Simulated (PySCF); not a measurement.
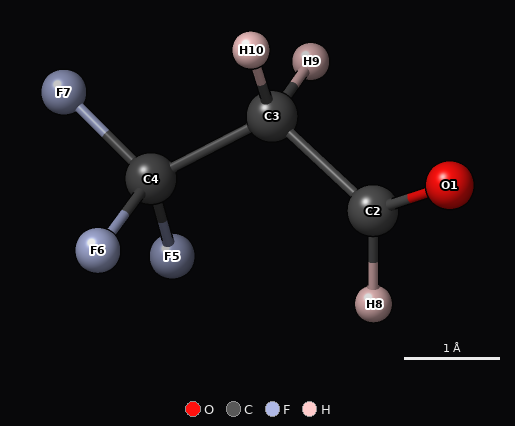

*The input geometry (ball-and-stick view, seen at a tilt; atoms are numbered from 1 in the order of the input).*

Bond lengths as drawn: C–C 1.51 to 1.52 Å, C–F 1.35 Å, C–H 1.09 to 1.11 Å and C–O 1.20 Å.

Frequency calculation, with input and output: C₃H₃F₃O

C₃H₃F₃O (3,3,3-trifluoropropanal), SMILES O=CCC(F)(F)F, computed with B3LYP/pcSseg-1 displacements along normal modes, gas phase (PySCF 2.14.0).

The input sets isotopic masses.

Input file
```
{"job": {"xc": "B3LYP", "basis": "pcSseg-1", "grid": 2, "temperatures": [350, 1000], "kind": "vib", "mass_numbers": [16, 12, 13, 12, 19, 19, 19, 1, 1, 1]}, "charge": 0, "multiplicity": 1}
O      1.082358    -1.921295     0.572507
C      0.695928    -0.825714     0.882463
C      0.748140     0.359826    -0.072020
C      0.916372     1.689957     0.622653
F     -0.110572     1.939945     1.468170
F      2.050042     1.724656     1.356597
F      0.970929     2.708008    -0.256876
H      0.249631    -0.627652     1.881281
H     -0.196969     0.393434    -0.629806
H      1.557943     0.214070    -0.792101
```

The first line tells a small driver script what to run in PySCF; the rest is the geometry in Å.

Machine: 1 CPU thread, shared host.

Launch command:
```bash
OMP_NUM_THREADS=1 python <driver script> task.json out
```

What the program printed
```
mode    cm-1    km/mol   phi_rrr   E(+)/cm-1  E(-)/cm-1
  1     57.00    14.09     -42.6      29.64      31.36
  2     89.28     2.30       1.2      19.67      21.57
  3    178.65     5.91      10.4      33.45      31.86
  4    345.38     1.15       4.8      62.90      62.36
  5    374.01     5.04      28.0      68.32      66.36
  6    441.62    15.58      -6.5      79.41      79.85
  7    522.92     1.01     -12.8      93.80      94.69
  8    551.75     5.16     -22.3      98.51     100.19
  9    651.51    16.40      24.0     118.32     116.34
 10    747.02     0.94     -30.2     134.19     136.34
 11    849.01     8.66     101.1     156.44     149.36
 12    985.53    63.85       6.9     178.03     177.46
 13   1018.85    12.68     166.8     189.74     177.47
 14   1136.99   127.12     -15.0     204.55     205.14
 15   1162.20   231.12     223.1     217.81     201.37
 16   1253.43   174.26      15.2     226.28     225.08
 17   1278.08   131.81     -34.7     228.81     231.74
 18   1341.09   151.98      45.5     243.40     239.80
 19   1424.48    27.80      46.7     258.36     255.05
 20   1431.48    18.72      40.9     259.32     256.31
 21   1821.64   166.12     572.3     349.32     308.29
 22   2916.30    66.71   -1968.9     460.36     601.48
 23   3039.82     0.74    1621.1     609.60     493.20
 24   3108.04     0.14   -1466.6     511.19     616.49
```

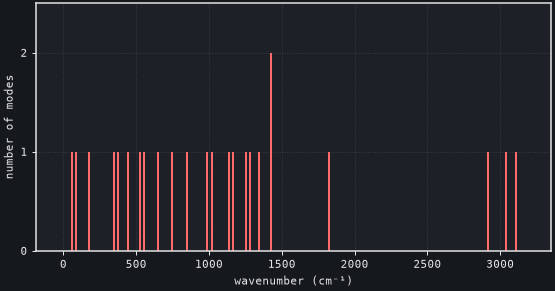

*Harmonic vibrational wavenumbers from the force constants; neighbouring modes closer than 14 cm⁻¹ are counted in one stick.*

24 modes from 57 to 3108 cm⁻¹, none imaginary.

Results in brief

```json
{"quantity": "outcome", "value": "converged"}
{"quantity": "wavenumbers, lowest and highest", "value": "57 and 3108 cm⁻¹"}
{"quantity": "wall time", "value": "12 min"}
{"quantity": "peak memory", "value": "0.73 GiB"}
```

Hardware: one thread of Arm Neoverse V1. The machine was shared with other jobs.
